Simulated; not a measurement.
## CH$_{4}$F$_{2}$Ge: molecular dynamics (part 1 of 5)

- system: CH$_{4}$F$_{2}$Ge
- method: RKS PBE/def2-SVP

It belongs to a series of runs on one base structure; here: dynamics from the start. Figures and captions count atoms from 1; the log counts them from 0 in places.

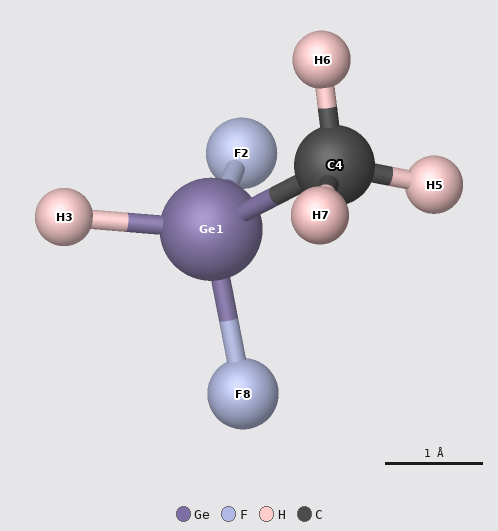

Fig. 1: The starting structure (ball-and-stick view, seen at a tilt; atoms are numbered from 1 in the order of the input). Sticks mark near contacts.

**Input file**
```yaml
crystal:
  periodic: [false, false, false]
  atoms:
    - { symbol: Ge, position_ang: [0.054346, 0.068013, -0.041644] }
    - { symbol: F, position_ang: [-0.267006, -0.166154, 1.666738] }
    - { symbol: H, position_ang: [1.588904, 0.009433, -0.230298] }
    - { symbol: C, position_ang: [-0.932663, 1.622688, -0.652812] }
    - { symbol: H, position_ang: [-2.010445, 1.468955, -0.451318] }
    - { symbol: H, position_ang: [-0.584891, 2.525969, -0.11428] }
    - { symbol: H, position_ang: [-0.780719, 1.764264, -1.740834] }
    - { symbol: F, position_ang: [-0.613825, -1.358867, -0.812353] }
basis:
  gaussian: { orbitals: def2-SVP }
hamiltonian:
  xc: pbe
md:
  timestep: 0.5
  n_steps: 150
  ensemble: nvt_langevin
  temperature: 50.0
  initial_velocities: maxwell_boltzmann
  seed: 937882
  friction: 0.02
```

Machine: 1 thread of Arm Neoverse V1, 24 GiB of memory available, shared host.

Launched with:
```bash
dft run input.yaml --threads 1 --pin off --max-ram 2048MiB --backend cpu --events-out ev --progress --plain --runs-dir out
```

**The program's output**
```
Engine: dft, aarch64-unknown-linux-gnu
Functional definition: PBE
  parameter kappa = 0.804
  parameter beta = 0.06672455060314922
  exchange = pbe_x(kappa = kappa, mu = beta*pi^2/3)
  correlation = pbe_c(beta = beta)
1037 factors; their error is unknown
mean field evaluation 1: about -63019.8011 eV, gradient 6.9e1 eV
mean field evaluation 2: about -62999.6965 eV, gradient 1.2e2 eV
mean field evaluation 4: about -63028.7841 eV, gradient 7.9e0 eV
mean field evaluation 8: about -63028.9201 eV, gradient 6.5e-2 eV
mean field evaluation 16: about -63028.8582 eV, gradient 2.6e-5 eV
mean field -63028.85821262 eV, -2316.2678168194 hartree, gradient 2.6e-5 eV, S^2 0.000000; 0 other end points of the search recorded, 0 dependent functions left out
the calculation of the forces begins
reference -63028.85824470 eV, -2316.2678179981 hartree; 30, 30 occupied and 64, 64 virtual orbitals, 1037 factors
md step     0: t =     0.00 fs  T =    43.8 K  F+E_penalty+E_count = -63028.85821262 eV  E_kin = 0.045241 eV  (26 SCF iters)
these checks for a lower state are left out or cut short: starts, cluster_reference, orbital_swaps, neighbouring_geometries, increment
1037 factors; their error is unknown
mean field -63028.85749636 eV, -2316.2677904972 hartree, gradient 1.1e-5 eV, S^2 0.000000; 0 other end points of the search recorded, 0 dependent functions left out
the calculation of the forces begins
reference -63028.85752843 eV, -2316.2677916757 hartree; 30, 30 occupied and 64, 64 virtual orbitals, 1037 factors
md step     1: t =     0.50 fs  T =    43.4 K  F+E_penalty+E_count = -63028.85749636 eV  E_kin = 0.044847 eV  (30 SCF iters)
[... from here on the SCF iterations and repeated set-up lines of each step are left out, up to the last step ...]
md step     2: t =     1.00 fs  T =    41.2 K  F+E_penalty+E_count = -63028.85564565 eV  E_kin = 0.042618 eV  (30 SCF iters)
md step     3: t =     1.50 fs  T =    37.5 K  F+E_penalty+E_count = -63028.85307790 eV  E_kin = 0.038827 eV  (23 SCF iters)
md step     4: t =     2.00 fs  T =    39.4 K  F+E_penalty+E_count = -63028.85024758 eV  E_kin = 0.040740 eV  (23 SCF iters)
md step     5: t =     2.50 fs  T =    36.3 K  F+E_penalty+E_count = -63028.84759032 eV  E_kin = 0.037512 eV  (23 SCF iters)
md step     6: t =     3.00 fs  T =    34.1 K  F+E_penalty+E_count = -63028.84541654 eV  E_kin = 0.035229 eV  (23 SCF iters)
md step     7: t =     3.50 fs  T =    33.8 K  F+E_penalty+E_count = -63028.84390079 eV  E_kin = 0.034932 eV  (23 SCF iters)
md step     8: t =     4.00 fs  T =    30.2 K  F+E_penalty+E_count = -63028.84347993 eV  E_kin = 0.031271 eV  (23 SCF iters)
md step     9: t =     4.50 fs  T =    34.8 K  F+E_penalty+E_count = -63028.84429384 eV  E_kin = 0.035970 eV  (23 SCF iters)
md step    10: t =     5.00 fs  T =    36.3 K  F+E_penalty+E_count = -63028.84558916 eV  E_kin = 0.037547 eV  (23 SCF iters)
md step    11: t =     5.50 fs  T =    36.0 K  F+E_penalty+E_count = -63028.84648123 eV  E_kin = 0.037197 eV  (30 SCF iters)
md step    12: t =     6.00 fs  T =    35.9 K  F+E_penalty+E_count = -63028.84632275 eV  E_kin = 0.037152 eV  (30 SCF iters)
md step    13: t =     6.50 fs  T =    37.6 K  F+E_penalty+E_count = -63028.84490446 eV  E_kin = 0.038831 eV  (30 SCF iters)
md step    14: t =     7.00 fs  T =    34.6 K  F+E_penalty+E_count = -63028.84220016 eV  E_kin = 0.035772 eV  (30 SCF iters)
md step    15: t =     7.50 fs  T =    30.3 K  F+E_penalty+E_count = -63028.83881847 eV  E_kin = 0.031313 eV  (30 SCF iters)
md step    16: t =     8.00 fs  T =    28.1 K  F+E_penalty+E_count = -63028.83538620 eV  E_kin = 0.029072 eV  (23 SCF iters)
md step    17: t =     8.50 fs  T =    25.3 K  F+E_penalty+E_count = -63028.83247170 eV  E_kin = 0.026128 eV  (23 SCF iters)
md step    18: t =     9.00 fs  T =    24.0 K  F+E_penalty+E_count = -63028.83084125 eV  E_kin = 0.024771 eV  (23 SCF iters)
md step    19: t =     9.50 fs  T =    25.0 K  F+E_penalty+E_count = -63028.83085935 eV  E_kin = 0.025838 eV  (23 SCF iters)
md step    20: t =    10.00 fs  T =    27.6 K  F+E_penalty+E_count = -63028.83222903 eV  E_kin = 0.028564 eV  (27 SCF iters)
md step    21: t =    10.50 fs  T =    29.3 K  F+E_penalty+E_count = -63028.83342483 eV  E_kin = 0.030285 eV  (23 SCF iters)
md step    22: t =    11.00 fs  T =    30.1 K  F+E_penalty+E_count = -63028.83358688 eV  E_kin = 0.031159 eV  (30 SCF iters)
md step    23: t =    11.50 fs  T =    29.4 K  F+E_penalty+E_count = -63028.83258515 eV  E_kin = 0.030434 eV  (30 SCF iters)
md step    24: t =    12.00 fs  T =    28.0 K  F+E_penalty+E_count = -63028.83071970 eV  E_kin = 0.028906 eV  (23 SCF iters)
md step    25: t =    12.50 fs  T =    27.0 K  F+E_penalty+E_count = -63028.82839744 eV  E_kin = 0.027878 eV  (22 SCF iters)
md step    26: t =    13.00 fs  T =    25.6 K  F+E_penalty+E_count = -63028.82601421 eV  E_kin = 0.026448 eV  (23 SCF iters)
md step    27: t =    13.50 fs  T =    23.7 K  F+E_penalty+E_count = -63028.82389524 eV  E_kin = 0.024505 eV  (23 SCF iters)
md step    28: t =    14.00 fs  T =    21.9 K  F+E_penalty+E_count = -63028.82258892 eV  E_kin = 0.022670 eV  (23 SCF iters)
md step    29: t =    14.50 fs  T =    23.3 K  F+E_penalty+E_count = -63028.82275304 eV  E_kin = 0.024124 eV  (23 SCF iters)
md step    30: t =    15.00 fs  T =    23.6 K  F+E_penalty+E_count = -63028.82431393 eV  E_kin = 0.024416 eV  (23 SCF iters)
md step    31: t =    15.50 fs  T =    27.0 K  F+E_penalty+E_count = -63028.82684381 eV  E_kin = 0.027874 eV  (23 SCF iters)
md step    32: t =    16.00 fs  T =    32.6 K  F+E_penalty+E_count = -63028.83030141 eV  E_kin = 0.033759 eV  (23 SCF iters)
md step    33: t =    16.50 fs  T =    35.5 K  F+E_penalty+E_count = -63028.83392818 eV  E_kin = 0.036680 eV  (30 SCF iters)
md step    34: t =    17.00 fs  T =    36.0 K  F+E_penalty+E_count = -63028.83636554 eV  E_kin = 0.037251 eV  (30 SCF iters)
md step    35: t =    17.50 fs  T =    35.6 K  F+E_penalty+E_count = -63028.83723509 eV  E_kin = 0.036804 eV  (30 SCF iters)
md step    36: t =    18.00 fs  T =    36.2 K  F+E_penalty+E_count = -63028.83674168 eV  E_kin = 0.037408 eV  (30 SCF iters)
md step    37: t =    18.50 fs  T =    37.5 K  F+E_penalty+E_count = -63028.83505096 eV  E_kin = 0.038769 eV  (30 SCF iters)
md step    38: t =    19.00 fs  T =    34.6 K  F+E_penalty+E_count = -63028.83326266 eV  E_kin = 0.035788 eV  (30 SCF iters)
md step    39: t =    19.50 fs  T =    36.8 K  F+E_penalty+E_count = -63028.83286958 eV  E_kin = 0.038085 eV  (23 SCF iters)
md step    40: t =    20.00 fs  T =    39.2 K  F+E_penalty+E_count = -63028.83465605 eV  E_kin = 0.040501 eV  (23 SCF iters)
md step    41: t =    20.50 fs  T =    41.5 K  F+E_penalty+E_count = -63028.83836606 eV  E_kin = 0.042920 eV  (23 SCF iters)
md step    42: t =    21.00 fs  T =    45.9 K  F+E_penalty+E_count = -63028.84326193 eV  E_kin = 0.047447 eV  (27 SCF iters)
md step    43: t =    21.50 fs  T =    50.3 K  F+E_penalty+E_count = -63028.84767216 eV  E_kin = 0.052037 eV  (30 SCF iters)
md step    44: t =    22.00 fs  T =    55.9 K  F+E_penalty+E_count = -63028.85040195 eV  E_kin = 0.057804 eV  (30 SCF iters)
md step    45: t =    22.50 fs  T =    58.2 K  F+E_penalty+E_count = -63028.85101445 eV  E_kin = 0.060146 eV  (30 SCF iters)
md step    46: t =    23.00 fs  T =    58.3 K  F+E_penalty+E_count = -63028.84967436 eV  E_kin = 0.060289 eV  (30 SCF iters)
md step    47: t =    23.50 fs  T =    54.3 K  F+E_penalty+E_count = -63028.84734728 eV  E_kin = 0.056191 eV  (29 SCF iters)
md step    48: t =    24.00 fs  T =    48.2 K  F+E_penalty+E_count = -63028.84466416 eV  E_kin = 0.049831 eV  (30 SCF iters)
md step    49: t =    24.50 fs  T =    50.1 K  F+E_penalty+E_count = -63028.84247749 eV  E_kin = 0.051848 eV  (22 SCF iters)
md step    50: t =    25.00 fs  T =    47.1 K  F+E_penalty+E_count = -63028.84142102 eV  E_kin = 0.048685 eV  (23 SCF iters)
md step    51: t =    25.50 fs  T =    45.4 K  F+E_penalty+E_count = -63028.84157429 eV  E_kin = 0.046944 eV  (23 SCF iters)
md step    52: t =    26.00 fs  T =    48.2 K  F+E_penalty+E_count = -63028.84246317 eV  E_kin = 0.049890 eV  (23 SCF iters)
md step    53: t =    26.50 fs  T =    47.0 K  F+E_penalty+E_count = -63028.84393413 eV  E_kin = 0.048580 eV  (30 SCF iters)
md step    54: t =    27.00 fs  T =    46.1 K  F+E_penalty+E_count = -63028.84508716 eV  E_kin = 0.047632 eV  (31 SCF iters)
md step    55: t =    27.50 fs  T =    53.0 K  F+E_penalty+E_count = -63028.84479343 eV  E_kin = 0.054770 eV  (30 SCF iters)
md step    56: t =    28.00 fs  T =    54.2 K  F+E_penalty+E_count = -63028.84201115 eV  E_kin = 0.056018 eV  (30 SCF iters)
md step    57: t =    28.50 fs  T =    44.5 K  F+E_penalty+E_count = -63028.83675792 eV  E_kin = 0.046007 eV  (30 SCF iters)
md step    58: t =    29.00 fs  T =    39.9 K  F+E_penalty+E_count = -63028.83050542 eV  E_kin = 0.041268 eV  (31 SCF iters)
md step    59: t =    29.50 fs  T =    38.0 K  F+E_penalty+E_count = -63028.82421675 eV  E_kin = 0.039278 eV  (31 SCF iters)
md step    60: t =    30.00 fs  T =    34.4 K  F+E_penalty+E_count = -63028.82008374 eV  E_kin = 0.035607 eV  (23 SCF iters)
md step    61: t =    30.50 fs  T =    30.3 K  F+E_penalty+E_count = -63028.81939025 eV  E_kin = 0.031381 eV  (23 SCF iters)
md step    62: t =    31.00 fs  T =    33.9 K  F+E_penalty+E_count = -63028.82157488 eV  E_kin = 0.035048 eV  (27 SCF iters)
md step    63: t =    31.50 fs  T =    40.5 K  F+E_penalty+E_count = -63028.82549913 eV  E_kin = 0.041891 eV  (29 SCF iters)
md step    64: t =    32.00 fs  T =    45.1 K  F+E_penalty+E_count = -63028.82942223 eV  E_kin = 0.046682 eV  (30 SCF iters)
md step    65: t =    32.50 fs  T =    47.6 K  F+E_penalty+E_count = -63028.83136375 eV  E_kin = 0.049198 eV  (31 SCF iters)
md step    66: t =    33.00 fs  T =    45.6 K  F+E_penalty+E_count = -63028.83038840 eV  E_kin = 0.047141 eV  (31 SCF iters)
md step    67: t =    33.50 fs  T =    41.3 K  F+E_penalty+E_count = -63028.82701043 eV  E_kin = 0.042660 eV  (31 SCF iters)
md step    68: t =    34.00 fs  T =    36.6 K  F+E_penalty+E_count = -63028.82227730 eV  E_kin = 0.037798 eV  (31 SCF iters)
md step    69: t =    34.50 fs  T =    28.2 K  F+E_penalty+E_count = -63028.81754803 eV  E_kin = 0.029186 eV  (23 SCF iters)
md step    70: t =    35.00 fs  T =    22.7 K  F+E_penalty+E_count = -63028.81411914 eV  E_kin = 0.023511 eV  (23 SCF iters)
md step    71: t =    35.50 fs  T =    21.9 K  F+E_penalty+E_count = -63028.81266296 eV  E_kin = 0.022662 eV  (23 SCF iters)
md step    72: t =    36.00 fs  T =    21.3 K  F+E_penalty+E_count = -63028.81375041 eV  E_kin = 0.022043 eV  (23 SCF iters)
md step    73: t =    36.50 fs  T =    26.1 K  F+E_penalty+E_count = -63028.81712924 eV  E_kin = 0.026964 eV  (23 SCF iters)
md step    74: t =    37.00 fs  T =    37.3 K  F+E_penalty+E_count = -63028.82145822 eV  E_kin = 0.038584 eV  (31 SCF iters)
md step    75: t =    37.50 fs  T =    40.3 K  F+E_penalty+E_count = -63028.82478650 eV  E_kin = 0.041663 eV  (31 SCF iters)
md step    76: t =    38.00 fs  T =    40.6 K  F+E_penalty+E_count = -63028.82566975 eV  E_kin = 0.042034 eV  (31 SCF iters)
md step    77: t =    38.50 fs  T =    41.0 K  F+E_penalty+E_count = -63028.82336938 eV  E_kin = 0.042379 eV  (30 SCF iters)
md step    78: t =    39.00 fs  T =    37.4 K  F+E_penalty+E_count = -63028.81808543 eV  E_kin = 0.038624 eV  (30 SCF iters)
md step    79: t =    39.50 fs  T =    30.6 K  F+E_penalty+E_count = -63028.81193167 eV  E_kin = 0.031644 eV  (31 SCF iters)
md step    80: t =    40.00 fs  T =    28.1 K  F+E_penalty+E_count = -63028.80714272 eV  E_kin = 0.029036 eV  (31 SCF iters)
md step    81: t =    40.50 fs  T =    28.5 K  F+E_penalty+E_count = -63028.80502611 eV  E_kin = 0.029438 eV  (23 SCF iters)
md step    82: t =    41.00 fs  T =    30.5 K  F+E_penalty+E_count = -63028.80714567 eV  E_kin = 0.031568 eV  (27 SCF iters)
md step    83: t =    41.50 fs  T =    36.8 K  F+E_penalty+E_count = -63028.81376068 eV  E_kin = 0.038033 eV  (22 SCF iters)
md step    84: t =    42.00 fs  T =    49.5 K  F+E_penalty+E_count = -63028.82268660 eV  E_kin = 0.051200 eV  (31 SCF iters)
md step    85: t =    42.50 fs  T =    55.8 K  F+E_penalty+E_count = -63028.83043524 eV  E_kin = 0.057662 eV  (31 SCF iters)
md step    86: t =    43.00 fs  T =    58.8 K  F+E_penalty+E_count = -63028.83414280 eV  E_kin = 0.060789 eV  (31 SCF iters)
md step    87: t =    43.50 fs  T =    59.8 K  F+E_penalty+E_count = -63028.83358151 eV  E_kin = 0.061845 eV  (30 SCF iters)
md step    88: t =    44.00 fs  T =    54.0 K  F+E_penalty+E_count = -63028.83023873 eV  E_kin = 0.055861 eV  (31 SCF iters)
md step    89: t =    44.50 fs  T =    47.2 K  F+E_penalty+E_count = -63028.82609594 eV  E_kin = 0.048812 eV  (31 SCF iters)
md step    90: t =    45.00 fs  T =    44.2 K  F+E_penalty+E_count = -63028.82290871 eV  E_kin = 0.045707 eV  (23 SCF iters)
md step    91: t =    45.50 fs  T =    44.5 K  F+E_penalty+E_count = -63028.82202317 eV  E_kin = 0.046037 eV  (23 SCF iters)
md step    92: t =    46.00 fs  T =    50.7 K  F+E_penalty+E_count = -63028.82422680 eV  E_kin = 0.052428 eV  (23 SCF iters)
md step    93: t =    46.50 fs  T =    54.6 K  F+E_penalty+E_count = -63028.82882604 eV  E_kin = 0.056414 eV  (30 SCF iters)
md step    94: t =    47.00 fs  T =    56.8 K  F+E_penalty+E_count = -63028.83378251 eV  E_kin = 0.058763 eV  (30 SCF iters)
md step    95: t =    47.50 fs  T =    55.7 K  F+E_penalty+E_count = -63028.83768354 eV  E_kin = 0.057619 eV  (30 SCF iters)
md step    96: t =    48.00 fs  T =    56.4 K  F+E_penalty+E_count = -63028.84002320 eV  E_kin = 0.058347 eV  (30 SCF iters)
md step    97: t =    48.50 fs  T =    55.1 K  F+E_penalty+E_count = -63028.84009523 eV  E_kin = 0.056962 eV  (30 SCF iters)
md step    98: t =    49.00 fs  T =    51.5 K  F+E_penalty+E_count = -63028.83790171 eV  E_kin = 0.053264 eV  (30 SCF iters)
md step    99: t =    49.50 fs  T =    50.7 K  F+E_penalty+E_count = -63028.83434789 eV  E_kin = 0.052381 eV  (30 SCF iters)
md step   100: t =    50.00 fs  T =    43.6 K  F+E_penalty+E_count = -63028.83019376 eV  E_kin = 0.045099 eV  (30 SCF iters)
md step   101: t =    50.50 fs  T =    39.9 K  F+E_penalty+E_count = -63028.82659511 eV  E_kin = 0.041276 eV  (27 SCF iters)
md step   102: t =    51.00 fs  T =    38.8 K  F+E_penalty+E_count = -63028.82471565 eV  E_kin = 0.040158 eV  (23 SCF iters)
md step   103: t =    51.50 fs  T =    37.9 K  F+E_penalty+E_count = -63028.82499588 eV  E_kin = 0.039229 eV  (23 SCF iters)
md step   104: t =    52.00 fs  T =    43.1 K  F+E_penalty+E_count = -63028.82749413 eV  E_kin = 0.044578 eV  (23 SCF iters)
md step   105: t =    52.50 fs  T =    49.0 K  F+E_penalty+E_count = -63028.83141352 eV  E_kin = 0.050654 eV  (30 SCF iters)
md step   106: t =    53.00 fs  T =    50.7 K  F+E_penalty+E_count = -63028.83492888 eV  E_kin = 0.052421 eV  (30 SCF iters)
md step   107: t =    53.50 fs  T =    53.8 K  F+E_penalty+E_count = -63028.83670102 eV  E_kin = 0.055630 eV  (30 SCF iters)
md step   108: t =    54.00 fs  T =    52.6 K  F+E_penalty+E_count = -63028.83623252 eV  E_kin = 0.054397 eV  (30 SCF iters)
md step   109: t =    54.50 fs  T =    44.8 K  F+E_penalty+E_count = -63028.83381023 eV  E_kin = 0.046283 eV  (30 SCF iters)
md step   110: t =    55.00 fs  T =    47.0 K  F+E_penalty+E_count = -63028.82991437 eV  E_kin = 0.048638 eV  (30 SCF iters)
md step   111: t =    55.50 fs  T =    47.1 K  F+E_penalty+E_count = -63028.82544149 eV  E_kin = 0.048744 eV  (30 SCF iters)
md step   112: t =    56.00 fs  T =    45.4 K  F+E_penalty+E_count = -63028.82133180 eV  E_kin = 0.046993 eV  (23 SCF iters)
md step   113: t =    56.50 fs  T =    41.3 K  F+E_penalty+E_count = -63028.81854879 eV  E_kin = 0.042703 eV  (23 SCF iters)
md step   114: t =    57.00 fs  T =    38.7 K  F+E_penalty+E_count = -63028.81768950 eV  E_kin = 0.040017 eV  (23 SCF iters)
md step   115: t =    57.50 fs  T =    35.5 K  F+E_penalty+E_count = -63028.81773207 eV  E_kin = 0.036735 eV  (23 SCF iters)
md step   116: t =    58.00 fs  T =    35.6 K  F+E_penalty+E_count = -63028.81792047 eV  E_kin = 0.036852 eV  (30 SCF iters)
md step   117: t =    58.50 fs  T =    31.8 K  F+E_penalty+E_count = -63028.81774568 eV  E_kin = 0.032921 eV  (30 SCF iters)
md step   118: t =    59.00 fs  T =    30.2 K  F+E_penalty+E_count = -63028.81688070 eV  E_kin = 0.031275 eV  (30 SCF iters)
md step   119: t =    59.50 fs  T =    32.0 K  F+E_penalty+E_count = -63028.81515168 eV  E_kin = 0.033104 eV  (30 SCF iters)
md step   120: t =    60.00 fs  T =    31.3 K  F+E_penalty+E_count = -63028.81237725 eV  E_kin = 0.032356 eV  (30 SCF iters)
md step   121: t =    60.50 fs  T =    30.5 K  F+E_penalty+E_count = -63028.80920975 eV  E_kin = 0.031562 eV  (27 SCF iters)
md step   122: t =    61.00 fs  T =    30.0 K  F+E_penalty+E_count = -63028.80700625 eV  E_kin = 0.031003 eV  (23 SCF iters)
md step   123: t =    61.50 fs  T =    35.1 K  F+E_penalty+E_count = -63028.80679863 eV  E_kin = 0.036263 eV  (23 SCF iters)
md step   124: t =    62.00 fs  T =    35.1 K  F+E_penalty+E_count = -63028.80847374 eV  E_kin = 0.036329 eV  (30 SCF iters)
md step   125: t =    62.50 fs  T =    39.4 K  F+E_penalty+E_count = -63028.81137034 eV  E_kin = 0.040710 eV  (30 SCF iters)
md step   126: t =    63.00 fs  T =    41.4 K  F+E_penalty+E_count = -63028.81439733 eV  E_kin = 0.042819 eV  (29 SCF iters)
md step   127: t =    63.50 fs  T =    44.0 K  F+E_penalty+E_count = -63028.81619562 eV  E_kin = 0.045541 eV  (29 SCF iters)
md step   128: t =    64.00 fs  T =    42.4 K  F+E_penalty+E_count = -63028.81617762 eV  E_kin = 0.043887 eV  (30 SCF iters)
md step   129: t =    64.50 fs  T =    35.4 K  F+E_penalty+E_count = -63028.81463132 eV  E_kin = 0.036590 eV  (30 SCF iters)
md step   130: t =    65.00 fs  T =    31.8 K  F+E_penalty+E_count = -63028.81253512 eV  E_kin = 0.032869 eV  (30 SCF iters)
md step   131: t =    65.50 fs  T =    34.0 K  F+E_penalty+E_count = -63028.81093407 eV  E_kin = 0.035120 eV  (30 SCF iters)
md step   132: t =    66.00 fs  T =    31.7 K  F+E_penalty+E_count = -63028.81014322 eV  E_kin = 0.032798 eV  (30 SCF iters)
md step   133: t =    66.50 fs  T =    33.7 K  F+E_penalty+E_count = -63028.80993802 eV  E_kin = 0.034883 eV  (23 SCF iters)
md step   134: t =    67.00 fs  T =    36.1 K  F+E_penalty+E_count = -63028.81026265 eV  E_kin = 0.037315 eV  (23 SCF iters)
md step   135: t =    67.50 fs  T =    40.1 K  F+E_penalty+E_count = -63028.81105011 eV  E_kin = 0.041437 eV  (23 SCF iters)
md step   136: t =    68.00 fs  T =    42.1 K  F+E_penalty+E_count = -63028.81233656 eV  E_kin = 0.043540 eV  (30 SCF iters)
md step   137: t =    68.50 fs  T =    41.1 K  F+E_penalty+E_count = -63028.81407592 eV  E_kin = 0.042513 eV  (30 SCF iters)
md step   138: t =    69.00 fs  T =    42.7 K  F+E_penalty+E_count = -63028.81597537 eV  E_kin = 0.044106 eV  (30 SCF iters)
md step   139: t =    69.50 fs  T =    43.4 K  F+E_penalty+E_count = -63028.81754632 eV  E_kin = 0.044856 eV  (30 SCF iters)
md step   140: t =    70.00 fs  T =    46.3 K  F+E_penalty+E_count = -63028.81867761 eV  E_kin = 0.047906 eV  (30 SCF iters)
md step   141: t =    70.50 fs  T =    45.3 K  F+E_penalty+E_count = -63028.81925019 eV  E_kin = 0.046813 eV  (27 SCF iters)
md step   142: t =    71.00 fs  T =    44.3 K  F+E_penalty+E_count = -63028.81907773 eV  E_kin = 0.045793 eV  (30 SCF iters)
md step   143: t =    71.50 fs  T =    40.4 K  F+E_penalty+E_count = -63028.81826465 eV  E_kin = 0.041821 eV  (30 SCF iters)
md step   144: t =    72.00 fs  T =    42.7 K  F+E_penalty+E_count = -63028.81712888 eV  E_kin = 0.044157 eV  (30 SCF iters)
md step   145: t =    72.50 fs  T =    41.3 K  F+E_penalty+E_count = -63028.81631709 eV  E_kin = 0.042676 eV  (30 SCF iters)
md step   146: t =    73.00 fs  T =    38.9 K  F+E_penalty+E_count = -63028.81614289 eV  E_kin = 0.040183 eV  (30 SCF iters)
md step   147: t =    73.50 fs  T =    38.4 K  F+E_penalty+E_count = -63028.81680187 eV  E_kin = 0.039698 eV  (30 SCF iters)
md step   148: t =    74.00 fs  T =    44.4 K  F+E_penalty+E_count = -63028.81844530 eV  E_kin = 0.045954 eV  (30 SCF iters)
```

Cost: the PBE/def2-SVP dynamics run behind this (8 atoms in its input) took 6.3 min of wall time on one thread of Arm Neoverse V1. The machine was shared with other jobs. The program was a development build.
